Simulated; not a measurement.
# Electrostatic potential of MoSi₂N₄ bilayer

MoSi₂N₄ bilayer between vacuum on both sides (PBE-D3(BJ), 18 × 18 k-points in the plane). The curve is the electrostatic potential energy of an electron, averaged over planes parallel to the surface; zero is the valence edge.

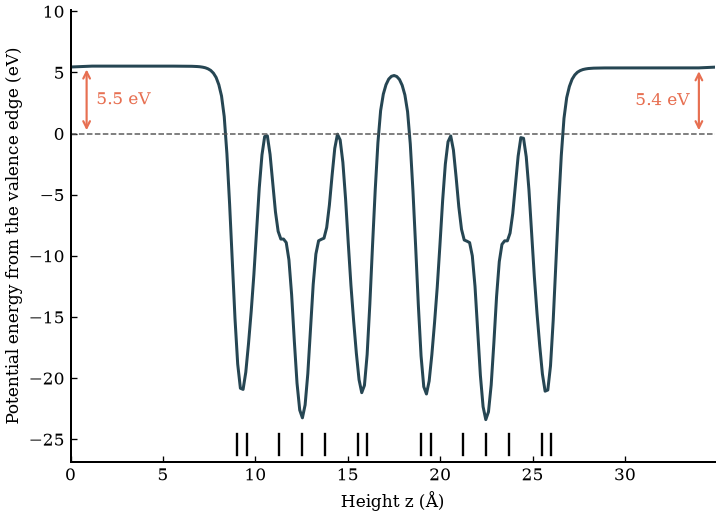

Away from the layers the potential is flat, and its height above the valence edge is the ionisation energy: 5.4 eV on the upper face and 5.5 eV on the lower one. The difference of 0.1 eV is the step that the slab's dipole makes between its two sides. The ticks at the foot mark the 14 atomic layers, 17.0 Å from the first to the last. Near the atoms the curve depends on how their cores are smoothed; only its flat parts count here. PBE puts the valence edge too high as a rule, so measured ionisation energies tend to be larger. Whether such a sheet can be made isn't tested here.

Values given without a source come from calculations.

Cost of the run (SCF, bands and DOS, PBE-D3(BJ), Si2MoN4, 14 atoms, k-mesh 18×18×1, cutoff 420 eV): 61 s of wall time on 4 threads of Intel Xeon at 2.50GHz (Skylake/Cascade Lake), shared host.
